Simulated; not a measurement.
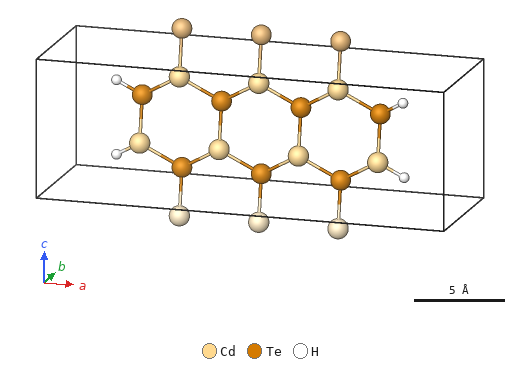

The structure as given in the input (ball-and-stick view of the cell of the calculation, with the vacuum cut short, seen slightly off an axis; neighbours outside the cell are drawn fainter). An atom can appear more than once, as a periodic image.

## Geometry relaxation of Cd$_{7}$Te$_{7}$H$_{4}$ (part 1 of 6)

The run: geometry relaxation of Cd$_{7}$Te$_{7}$H$_{4}$ (18 atoms in the cell). Method and program: DFT PBEsol, scalar-relativistic, plane waves, PAW, no spin polarisation.

The run did not end well. It belongs to a series of runs on one base structure; here: armchair ribbon, 7 formula units a period, edges capped with H.

**The input**
```yaml
crystal:
  lattice:
    - [25.8, 0.0, 0.0]
    - [0.0, 9.8, 0.0]
    - [0.0, 0.0, 8.0338643508]
  atoms:
    - { symbol: Cd, position: [0.7696717294, 0.475512012, 0.3333333333] }
    - { symbol: Cd, position: [0.5898905765, 0.475512012, 0.3333333333] }
    - { symbol: Cd, position: [0.6797811529, 0.475512012, 0.8333333333] }
    - { symbol: Cd, position: [0.4101094235, 0.475512012, 0.3333333333] }
    - { symbol: Cd, position: [0.5, 0.475512012, 0.8333333333] }
    - { symbol: Cd, position: [0.2303282706, 0.475512012, 0.3333333333] }
    - { symbol: Cd, position: [0.3202188471, 0.475512012, 0.8333333333] }
    - { symbol: Te, position: [0.6797811529, 0.524487988, 0.1666666667] }
    - { symbol: Te, position: [0.7696717294, 0.524487988, 0.6666666667] }
    - { symbol: Te, position: [0.5, 0.524487988, 0.1666666667] }
    - { symbol: Te, position: [0.5898905765, 0.524487988, 0.6666666667] }
    - { symbol: Te, position: [0.3202188471, 0.524487988, 0.1666666667] }
    - { symbol: Te, position: [0.4101094235, 0.524487988, 0.6666666667] }
    - { symbol: Te, position: [0.2303282706, 0.524487988, 0.6666666667] }
    - { symbol: H, position: [0.8258404051, 0.5061149497, 0.2291906487] }
    - { symbol: H, position: [0.1741595949, 0.5061149497, 0.2291906487] }
    - { symbol: H, position: [0.8245187892, 0.4946051194, 0.7683589352] }
    - { symbol: H, position: [0.1754812108, 0.4946051194, 0.7683589352] }
basis:
  ecutwfc: 420
kpoints:
  mp_grid: { grid: [1, 1, 4] }
hamiltonian:
  xc: pbesol
scf:
  occupations: { method: gaussian, width: 0.05 }
output:
  forces: true
  stress: true
  eigenvalues: true
  populations: true
  write_density: true
  write_potential: true
  elf: true
  volumetric_format: npy
relax:
  adjacent_minimum: "off"
  f_tol: 0.02
  max_steps: 45
  cell: { fix: [a, b, alpha, beta, gamma], stress_tol: 0.03 }
```

Run on 4 threads of Intel Xeon (Granite Rapids), 32 GiB of memory available, shared host.

Command:
```bash
dft run input.yaml --threads 4 --pin off --max-ram 11264MiB --backend cpu --events-out ev --progress --plain --runs-dir out
```

**The program's output**
```
Engine: dft, x86_64-unknown-linux-gnu
Pseudopotentials: kind: paw
Pseudopotential: Cd, paw, valence charge 20, recommended cutoff 420 eV (normal), Cd.paw
Pseudopotential: Te, paw, valence charge 16, recommended cutoff 420 eV (normal), Te.paw
Pseudopotential: H, paw, valence charge 1, recommended cutoff 420 eV (normal), H.paw
Functional definition: PBEsol
  exchange = pbesol_x
  correlation = pbesol_c
Crystal: 18 atoms, lattice volume = 2031.282 Å³
Basis set: ecut = 420 eV, 39753 PW (Γ), exchange–correlation on 360×144×108 points (8 copies of the dense FFT grid, shifted against one another)
Bands: 154, of which v1, the nominal top of the filled ones, is band 128 counted from 1 (127 counted from 0)
Symmetry: 2 space group operations
Space group: Pm (ITA 6), of the structure as read, at distance tolerance 1.3e-4 Å
k-points: 3 of 4 (time reversal used)
Non-local potential: Cd, projectors of the file, l = 0: 3, l = 1: 2, l = 2: 2, l = 3: 1
Non-local potential: Te, projectors of the file, l = 0: 2, l = 1: 2, l = 2: 2, l = 3: 2
Non-local potential: H, projectors of the file, l = 0: 2, l = 1: 1
PAW form: soft (Blöchl's): semilocal exchange-correlation on the pseudo side does not see the compensation charge
PAW frozen core: Cd, regenerated for the run's functional, and the local potential with it (the file was generated under x = pbe(κ = 0.804, μ = 0.2195149727645171), c = pbe(β = 0.06672455060314922))
PAW frozen core: Te, regenerated for the run's functional, and the local potential with it (the file was generated under x = pbe(κ = 0.804, μ = 0.2195149727645171), c = pbe(β = 0.06672455060314922))
PAW one-centre angular grid: Cd, 590 points (default); XC on 64 Gauss nodes
PAW one-centre angular grid: Te, 590 points (default); XC on 64 Gauss nodes
PAW one-centre angular grid: H, 110 points (default); XC on 64 Gauss nodes
Initial density: superposition of atomic densities (neutral atoms: chi_scale 0, normalization atom), corrected by the library's trained network
Initial wavefunctions: pseudopotential atomic-orbital guess
Functional: x = pbesol(κ = 0.804, μ = 0.12345679012345678), c = pbesol(β = 0.046)
SCF iter   1: F=—  HF=-105659.377759 eV  |F-HF|=—  |Δ(HF+E_count)|=         —  Δρ=2.43e-3  dr2=1.86e-1  ethr=1.77e-3  ⟨swp⟩=7.7  Hψ=2092  notcnv=0  defer=24
preconditioner: auto → Resta (q_TF=auto, 1.932 Å⁻¹)  ε∞=1.8  [insulator: Δε(μ)=1.822 eV  Ē_g=10.318 eV  σ=0.050 eV  W_gap=1.00  n_scr=232 (ndim 8)  ℏωp=9.4 eV  f_vac=0.704  D(μ)=0.00/eV (n_scr^D=0)  ε∞_Penn≈1.8  vacuum switching on, ρ_ref=7.7e-3 e/Å³]
SCF iter   2: F=—  HF=-105659.341374 eV  |F-HF|=—  |Δ(HF+E_count)|=   3.64e-2  Δρ=8.09e-4  dr2=1.88e-2  ethr=7.26e-5  ⟨swp⟩=3.0  Hψ=723  notcnv=0  defer=55
SCF iter   3: F=—  HF=-105659.344104 eV  |F-HF|=—  |Δ(HF+E_count)|=   2.73e-3  Δρ=3.30e-4  dr2=3.58e-3  ethr=7.33e-6  ⟨swp⟩=2.0  Hψ=707  notcnv=0  defer=55
SCF iter   4: F=—  HF=-105659.345492 eV  |F-HF|=—  |Δ(HF+E_count)|=   1.39e-3  Δρ=1.32e-4  dr2=7.46e-4  ethr=1.40e-6  ⟨swp⟩=2.0  Hψ=536  notcnv=0  defer=55
SCF iter   5: F=—  HF=-105659.345902 eV  |F-HF|=—  |Δ(HF+E_count)|=   4.10e-4  Δρ=4.80e-5  dr2=1.92e-4  ethr=2.92e-7  ⟨swp⟩=3.0  Hψ=730  notcnv=0  defer=55
SCF iter   6: F=—  HF=-105659.345910 eV  |F-HF|=—  |Δ(HF+E_count)|=   7.83e-6  Δρ=1.68e-5  dr2=8.04e-6  ethr=7.50e-8  ⟨swp⟩=2.0  Hψ=476  notcnv=0  defer=55
SCF iter   7: F=—  HF=-105659.346242 eV  |F-HF|=—  |Δ(HF+E_count)|=   3.33e-4  Δρ=6.49e-6  dr2=1.28e-6  ethr=3.14e-9  ⟨swp⟩=2.0  Hψ=657  notcnv=0  defer=55
SCF iter   8: F=—  HF=-105659.346245 eV  |F-HF|=—  |Δ(HF+E_count)|=   2.19e-6  Δρ=2.03e-6  dr2=1.16e-7  ethr=5.02e-10  ⟨swp⟩=2.0  Hψ=600  notcnv=0  defer=55
SCF iter   9: F=-105659.346245 eV  HF=-105659.346245 eV  |F-HF|=1.05e-8  |Δ(HF+E_count)|=   1.71e-7  Δρ=6.09e-7  dr2=7.96e-9  ethr=3.91e-11  ⟨swp⟩=22.0  Hψ=3931  notcnv=0
SCF 1 converged in 9 iterations: F = -105659.346245 eV  dr2 = 7.96e-9
  greatest PAW one-centre occupation: 1.000 electrons in one spin orbital (limit 2), on the Cd atom at site 5 (counted from 0), in its partial waves of l = 0
relax step   1: F+E_penalty+E_count = -105659.34624482 eV  Δ(F+E_penalty+E_count) = +0.000e0 eV  max|allowed force component| = 4.357e-1 eV/Å  Δτ_max = 0.0000 Å  P = +0.071 GPa  Ω = 2031.282 Å³  fix = [a, b, alpha, beta, gamma]  reactions: a +0.057, b +0.022 GPa; alpha -0.018 GPa/rad  (9 SCF iters, dr2 threshold 1.00e-7 eV, accepted)
Crystal: 18 atoms, lattice volume = 2034.488 Å³
Basis set: ecut = 420 eV, 39817 PW (Γ), exchange–correlation on 360×144×108 points (8 copies of the dense FFT grid, shifted against one another)
Initial density: handed on by an earlier stage of this run
Initial wavefunctions: those handed on with the density
iter 1 solved again at ethr=1.59e-4 eV; its pass at ethr=3.10e-3 eV (dr2=4.08e-1 eV) is discarded
SCF iter   1: F=—  HF=-105659.858005 eV  |F-HF|=—  |Δ(HF+E_count)|=         —  Δρ=4.33e-3  dr2=4.07e-1  ethr=1.59e-4  ⟨swp⟩=4.7  Hψ=2003  notcnv=0
preconditioner: auto → Resta (q_TF=auto, 1.931 Å⁻¹)  ε∞=1.8  [insulator: Δε(μ)=1.895 eV  Ē_g=10.261 eV  σ=0.050 eV  W_gap=1.00  n_scr=232 (ndim 8)  ℏωp=9.4 eV  f_vac=0.702  D(μ)=0.00/eV (n_scr^D=0)  ε∞_Penn≈1.8  vacuum switching on, ρ_ref=7.6e-3 e/Å³]
SCF iter   2: F=—  HF=-105659.754814 eV  |F-HF|=—  |Δ(HF+E_count)|=   1.03e-1  Δρ=2.01e-3  dr2=5.66e-2  ethr=1.59e-4  ⟨swp⟩=4.3  Hψ=781  notcnv=0
SCF iter   3: F=—  HF=-105659.749631 eV  |F-HF|=—  |Δ(HF+E_count)|=   5.18e-3  Δρ=6.94e-4  dr2=1.62e-2  ethr=2.21e-5  ⟨swp⟩=2.3  Hψ=836  notcnv=0  defer=37
SCF iter   4: F=—  HF=-105659.747483 eV  |F-HF|=—  |Δ(HF+E_count)|=   2.15e-3  Δρ=2.32e-4  dr2=1.88e-3  ethr=6.31e-6  ⟨swp⟩=2.0  Hψ=533  notcnv=0  defer=37
SCF iter   5: F=—  HF=-105659.747410 eV  |F-HF|=—  |Δ(HF+E_count)|=   7.31e-5  Δρ=6.99e-5  dr2=1.28e-4  ethr=7.36e-7  ⟨swp⟩=2.0  Hψ=468  notcnv=0  defer=37
SCF iter   6: F=—  HF=-105659.747746 eV  |F-HF|=—  |Δ(HF+E_count)|=   3.35e-4  Δρ=2.18e-5  dr2=1.09e-5  ethr=5.02e-8  ⟨swp⟩=2.0  Hψ=657  notcnv=0  defer=35
iter 7 did not close the SCF: its close was put off until two iterations running show no level that it waits for move by more than its bar (scf_convergence_deferred on its scf_iter line)
SCF iter   7: F=-105659.747754 eV  HF=-105659.747754 eV  |F-HF|=1.33e-7  |Δ(HF+E_count)|=   8.66e-6  Δρ=7.44e-6  dr2=1.56e-6  ethr=7.03e-10  ⟨swp⟩=18.7  Hψ=4347  notcnv=0
iter 8 did not close the SCF: its close was put off until two iterations running show no level that it waits for move by more than its bar (scf_convergence_deferred on its scf_iter line)
SCF iter   8: F=-105659.747755 eV  HF=-105659.747755 eV  |F-HF|=5.38e-8  |Δ(HF+E_count)|=   7.12e-7  Δρ=1.85e-6  dr2=7.03e-8  ethr=6.11e-10  ⟨swp⟩=11.0  Hψ=3385  notcnv=0
SCF iter   9: F=-105659.747755 eV  HF=-105659.747755 eV  |F-HF|=5.54e-9  |Δ(HF+E_count)|=   7.17e-8  Δρ=5.45e-7  dr2=6.77e-9  ethr=2.75e-11  ⟨swp⟩=8.0  Hψ=2930  notcnv=0
SCF 2 converged in 9 iterations: F = -105659.747755 eV  dr2 = 6.77e-9
[... from here on the iterations of each SCF are left out, up to the last one ...]
relax step   2: F+E_penalty+E_count = -105659.74775498 eV  Δ(F+E_penalty+E_count) = -4.015e-1 eV  max|allowed force component| = 3.437e-1 eV/Å  Δτ_max = 0.1950 Å  P = -0.049 GPa  Ω = 2034.488 Å³  energy of the carried Pulay correction = -1.982e-4 eV  fix = [a, b, alpha, beta, gamma]  reactions: a -0.025, b +0.015 GPa; alpha +0.009 GPa/rad  (9 SCF iters, dr2 threshold 1.80e-6 eV, accepted)
[... from here on the SCF iterations and repeated set-up lines of each step are left out, up to the last step ...]
SCF 3 converged in 7 iterations: F = -105659.940607 eV  dr2 = 6.42e-7
relax step   3: F+E_penalty+E_count = -105659.94060650 eV  Δ(F+E_penalty+E_count) = -1.929e-1 eV  max|allowed force component| = 2.520e-1 eV/Å  Δτ_max = 0.1942 Å  P = -0.043 GPa  Ω = 2027.532 Å³  energy of the carried Pulay correction = +2.322e-4 eV  fix = [a, b, alpha, beta, gamma]  reactions: a -0.038, b +0.010 GPa; alpha -0.011 GPa/rad  (7 SCF iters, dr2 threshold 1.80e-6 eV, accepted)
SCF 4 converged in 7 iterations: F = -105660.024921 eV  dr2 = 2.03e-7
relax step   4: F+E_penalty+E_count = -105660.02492087 eV  Δ(F+E_penalty+E_count) = -8.431e-2 eV  max|allowed force component| = 1.817e-1 eV/Å  Δτ_max = 0.2000 Å  P = -0.021 GPa  Ω = 2020.073 Å³  energy of the carried Pulay correction = +6.955e-4 eV  fix = [a, b, alpha, beta, gamma]  reactions: a -0.019, b +0.016 GPa; alpha -0.008 GPa/rad  (7 SCF iters, dr2 threshold 1.80e-6 eV, accepted)
SCF 5 converged in 7 iterations: F = -105660.099033 eV  dr2 = 2.75e-7
relax step   5: F+E_penalty+E_count = -105660.09903313 eV  Δ(F+E_penalty+E_count) = -7.411e-2 eV  max|allowed force component| = 1.175e-1 eV/Å  Δτ_max = 0.1967 Å  P = -0.023 GPa  Ω = 2011.851 Å³  energy of the carried Pulay correction = +1.208e-3 eV  fix = [a, b, alpha, beta, gamma]  reactions: a -0.029, b +0.008 GPa; alpha +0.007 GPa/rad  (7 SCF iters, dr2 threshold 1.80e-6 eV, accepted)
SCF 6 converged in 7 iterations: F = -105660.145511 eV  dr2 = 1.26e-7
relax step   6: F+E_penalty+E_count = -105660.14551121 eV  Δ(F+E_penalty+E_count) = -4.648e-2 eV  max|allowed force component| = 8.075e-2 eV/Å  Δτ_max = 0.2000 Å  P = -0.016 GPa  Ω = 2010.019 Å³  energy of the carried Pulay correction = +1.323e-3 eV  fix = [a, b, alpha, beta, gamma]  reactions: a -0.028, b +0.015 GPa; alpha +0.006 GPa/rad  (7 SCF iters, dr2 threshold 8.62e-7 eV, accepted)
SCF 7 converged in 7 iterations: F = -105660.187735 eV  dr2 = 1.33e-7
relax step   7: F+E_penalty+E_count = -105660.18773523 eV  Δ(F+E_penalty+E_count) = -4.222e-2 eV  max|allowed force component| = 5.529e-2 eV/Å  Δτ_max = 0.1947 Å  P = -0.007 GPa  Ω = 2006.615 Å³  energy of the carried Pulay correction = +1.536e-3 eV  fix = [a, b, alpha, beta, gamma]  reactions: a -0.027, b +0.026 GPa; alpha +0.008 GPa/rad  (7 SCF iters, dr2 threshold 4.08e-7 eV, accepted)
SCF 8 converged in 7 iterations: F = -105660.209544 eV  dr2 = 1.46e-7
relax step   8: F+E_penalty+E_count = -105660.20954352 eV  Δ(F+E_penalty+E_count) = -2.181e-2 eV  max|allowed force component| = 3.044e-1 eV/Å  Δτ_max = 0.1950 Å  P = -0.074 GPa  Ω = 2002.286 Å³  energy of the carried Pulay correction = +1.807e-3 eV  fix = [a, b, alpha, beta, gamma]  reactions: a -0.133, b -0.036 GPa; alpha -0.025 GPa/rad  (7 SCF iters, dr2 threshold 1.91e-7 eV, accepted)
SCF 9 converged in 7 iterations: F = -105660.241693 eV  dr2 = 1.90e-7
relax step   9: F+E_penalty+E_count = -105660.24169313 eV  Δ(F+E_penalty+E_count) = -3.215e-2 eV  max|allowed force component| = 5.053e-1 eV/Å  Δτ_max = 0.1947 Å  P = -0.001 GPa  Ω = 2000.306 Å³  energy of the carried Pulay correction = +1.931e-3 eV  fix = [a, b, alpha, beta, gamma]  reactions: a -0.015, b +0.033 GPa; alpha -0.044 GPa/rad  (7 SCF iters, dr2 threshold 1.80e-6 eV, accepted)
SCF 10 converged in 7 iterations: F = -105660.304885 eV  dr2 = 1.64e-7
relax step  10: F+E_penalty+E_count = -105660.30488477 eV  Δ(F+E_penalty+E_count) = -6.319e-2 eV  max|allowed force component| = 1.294e-1 eV/Å  Δτ_max = 0.1933 Å  P = -0.062 GPa  Ω = 1997.170 Å³  energy of the carried Pulay correction = +2.128e-3 eV  fix = [a, b, alpha, beta, gamma]  reactions: a -0.134, b -0.001 GPa; alpha -0.004 GPa/rad  (7 SCF iters, dr2 threshold 1.80e-6 eV, accepted)
SCF 11 converged in 7 iterations: F = -105660.352195 eV  dr2 = 1.44e-7
relax step  11: F+E_penalty+E_count = -105660.35219498 eV  Δ(F+E_penalty+E_count) = -4.731e-2 eV  max|allowed force component| = 1.649e-1 eV/Å  Δτ_max = 0.1943 Å  P = -0.051 GPa  Ω = 1993.362 Å³  energy of the carried Pulay correction = +2.368e-3 eV  fix = [a, b, alpha, beta, gamma]  reactions: a -0.120, b +0.008 GPa; alpha +0.004 GPa/rad  (7 SCF iters, dr2 threshold 1.05e-6 eV, accepted)
SCF 12 converged in 8 iterations: F = -105660.430262 eV  dr2 = 2.51e-8
relax step  12: F+E_penalty+E_count = -105660.43026245 eV  Δ(F+E_penalty+E_count) = -7.807e-2 eV  max|allowed force component| = 1.852e-1 eV/Å  Δτ_max = 0.1959 Å  P = -0.057 GPa  Ω = 1989.145 Å³  energy of the carried Pulay correction = +2.634e-3 eV  fix = [a, b, alpha, beta, gamma]  reactions: a -0.132, b +0.025 GPa; alpha +0.004 GPa/rad  (8 SCF iters, dr2 threshold 1.70e-6 eV, accepted)
SCF 13 converged in 6 iterations: F = -105660.515542 eV  dr2 = 1.48e-6
relax step  13: F+E_penalty+E_count = -105660.51554169 eV  Δ(F+E_penalty+E_count) = -8.528e-2 eV  max|allowed force component| = 2.464e-1 eV/Å  Δτ_max = 0.1947 Å  P = -0.084 GPa  Ω = 1985.308 Å³  energy of the carried Pulay correction = +2.877e-3 eV  fix = [a, b, alpha, beta, gamma]  reactions: a -0.171, b +0.019 GPa; alpha +0.008 GPa/rad  (6 SCF iters, dr2 threshold 1.80e-6 eV, accepted)
SCF 14 converged in 6 iterations: F = -105660.605035 eV  dr2 = 1.29e-6
relax step  14: F+E_penalty+E_count = -105660.60503487 eV  Δ(F+E_penalty+E_count) = -8.949e-2 eV  max|allowed force component| = 1.918e-1 eV/Å  Δτ_max = 0.1947 Å  P = -0.107 GPa  Ω = 1980.695 Å³  energy of the carried Pulay correction = +3.169e-3 eV  fix = [a, b, alpha, beta, gamma]  reactions: a -0.214, b +0.039 GPa; alpha +0.003 GPa/rad  (6 SCF iters, dr2 threshold 1.80e-6 eV, accepted)
SCF 15 converged in 7 iterations: F = -105660.681681 eV  dr2 = 1.94e-7
relax step  15: F+E_penalty+E_count = -105660.68168055 eV  Δ(F+E_penalty+E_count) = -7.665e-2 eV  max|allowed force component| = 1.041e-1 eV/Å  Δτ_max = 0.1908 Å  P = -0.141 GPa  Ω = 1972.371 Å³  energy of the carried Pulay correction = +3.699e-3 eV  fix = [a, b, alpha, beta, gamma]  reactions: a -0.257, b +0.023 GPa; alpha -0.003 GPa/rad  (7 SCF iters, dr2 threshold 1.80e-6 eV, accepted)
SCF 16 converged in 7 iterations: F = -105660.816972 eV  dr2 = 5.04e-7
relax step  16: F+E_penalty+E_count = -105660.81697207 eV  Δ(F+E_penalty+E_count) = -1.353e-1 eV  max|allowed force component| = 8.087e-2 eV/Å  Δτ_max = 0.2000 Å  P = -0.105 GPa  Ω = 1943.763 Å³  energy of the carried Pulay correction = +5.534e-3 eV  fix = [a, b, alpha, beta, gamma]  reactions: a -0.196, b +0.019 GPa; alpha -0.007 GPa/rad  (7 SCF iters, dr2 threshold 6.77e-7 eV, accepted)
SCF 17 converged in 8 iterations: F = -105660.901507 eV  dr2 = 3.63e-8
relax step  17: F+E_penalty+E_count = -105660.90150653 eV  Δ(F+E_penalty+E_count) = -8.453e-2 eV  max|allowed force component| = 9.504e-2 eV/Å  Δτ_max = 0.1927 Å  P = -0.129 GPa  Ω = 1916.672 Å³  energy of the carried Pulay correction = +7.297e-3 eV  fix = [a, b, alpha, beta, gamma]  reactions: a -0.205, b -0.026 GPa; alpha -0.007 GPa/rad  (8 SCF iters, dr2 threshold 4.09e-7 eV, accepted)
SCF 18 converged in 7 iterations: F = -105660.943810 eV  dr2 = 4.43e-7
relax step  18: F+E_penalty+E_count = -105660.94381039 eV  Δ(F+E_penalty+E_count) = -4.230e-2 eV  max|allowed force component| = 3.324e-1 eV/Å  Δτ_max = 0.1948 Å  P = -0.014 GPa  Ω = 1887.701 Å³  energy of the carried Pulay correction = +9.210e-3 eV  fix = [a, b, alpha, beta, gamma]  reactions: a -0.053, b +0.025 GPa; alpha -0.009 GPa/rad  (7 SCF iters, dr2 threshold 5.65e-7 eV, accepted)
SCF 19 converged in 7 iterations: F = -105660.982088 eV  dr2 = 1.74e-7
relax step  19: F+E_penalty+E_count = -105660.98208826 eV  Δ(F+E_penalty+E_count) = -3.828e-2 eV  max|allowed force component| = 1.412e-1 eV/Å  Δτ_max = 0.2000 Å  P = -0.002 GPa  Ω = 1868.457 Å³  energy of the carried Pulay correction = +1.050e-2 eV  fix = [a, b, alpha, beta, gamma]  reactions: a -0.030, b +0.014 GPa; alpha +0.000 GPa/rad  (7 SCF iters, dr2 threshold 1.80e-6 eV, accepted)
SCF 20 converged in 7 iterations: F = -105661.011566 eV  dr2 = 3.75e-7
relax step  20: F+E_penalty+E_count = -105661.01156625 eV  Δ(F+E_penalty+E_count) = -2.948e-2 eV  max|allowed force component| = 1.015e-1 eV/Å  Δτ_max = 0.1911 Å  P = -0.048 GPa  Ω = 1854.762 Å³  energy of the carried Pulay correction = +1.142e-2 eV  fix = [a, b, alpha, beta, gamma]  reactions: a -0.099, b -0.024 GPa; alpha -0.008 GPa/rad  (7 SCF iters, dr2 threshold 1.25e-6 eV, accepted)
SCF 21 converged in 7 iterations: F = -105661.035758 eV  dr2 = 3.17e-7
relax step  21: F+E_penalty+E_count = -105661.03575759 eV  Δ(F+E_penalty+E_count) = -2.419e-2 eV  max|allowed force component| = 7.994e-2 eV/Å  Δτ_max = 0.1942 Å  P = -0.021 GPa  Ω = 1848.638 Å³  energy of the carried Pulay correction = +1.183e-2 eV  fix = [a, b, alpha, beta, gamma]  reactions: a -0.059, b -0.007 GPa; alpha +0.008 GPa/rad  (7 SCF iters, dr2 threshold 6.44e-7 eV, accepted)
SCF 22 converged in 7 iterations: F = -105661.055526 eV  dr2 = 2.94e-7
relax step  22: F+E_penalty+E_count = -105661.05552565 eV  Δ(F+E_penalty+E_count) = -1.977e-2 eV  max|allowed force component| = 9.918e-2 eV/Å  Δτ_max = 0.1914 Å  P = -0.012 GPa  Ω = 1846.206 Å³  energy of the carried Pulay correction = +1.200e-2 eV  fix = [a, b, alpha, beta, gamma]  reactions: a -0.061, b -0.005 GPa; alpha +0.003 GPa/rad  (7 SCF iters, dr2 threshold 3.99e-7 eV, accepted)
SCF 23 converged in 7 iterations: F = -105661.084302 eV  dr2 = 1.93e-7
relax step  23: F+E_penalty+E_count = -105661.08430215 eV  Δ(F+E_penalty+E_count) = -2.878e-2 eV  max|allowed force component| = 8.947e-2 eV/Å  Δτ_max = 0.1980 Å  P = -0.027 GPa  Ω = 1842.113 Å³  energy of the carried Pulay correction = +1.228e-2 eV  fix = [a, b, alpha, beta, gamma]  reactions: a -0.072, b -0.042 GPa; alpha -0.003 GPa/rad  (7 SCF iters, dr2 threshold 6.15e-7 eV, accepted)
SCF 24 converged in 7 iterations: F = -105661.108742 eV  dr2 = 2.07e-7
relax step  24: F+E_penalty+E_count = -105661.10874173 eV  Δ(F+E_penalty+E_count) = -2.444e-2 eV  max|allowed force component| = 7.988e-2 eV/Å  Δτ_max = 0.1943 Å  P = -0.024 GPa  Ω = 1845.275 Å³  energy of the carried Pulay correction = +1.206e-2 eV  fix = [a, b, alpha, beta, gamma]  reactions: a -0.068, b -0.019 GPa; alpha -0.008 GPa/rad  (7 SCF iters, dr2 threshold 5.00e-7 eV, accepted)
SCF 25 converged in 7 iterations: F = -105661.131674 eV  dr2 = 2.27e-7
relax step  25: F+E_penalty+E_count = -105661.13167412 eV  Δ(F+E_penalty+E_count) = -2.293e-2 eV  max|allowed force component| = 7.260e-2 eV/Å  Δτ_max = 0.1950 Å  P = -0.050 GPa  Ω = 1846.806 Å³  energy of the carried Pulay correction = +1.196e-2 eV  fix = [a, b, alpha, beta, gamma]  reactions: a -0.080, b -0.052 GPa; alpha -0.004 GPa/rad  (7 SCF iters, dr2 threshold 3.99e-7 eV, accepted)
SCF 26 converged in 8 iterations: F = -105661.138460 eV  dr2 = 3.21e-8
```

Time and hardware: the PBEsol cell relaxation behind this (18 atoms in its input) lasted 11 min of wall time on 4 threads of Intel Xeon 6975P-C (Granite Rapids). The machine was shared with other jobs. The program was a development build.
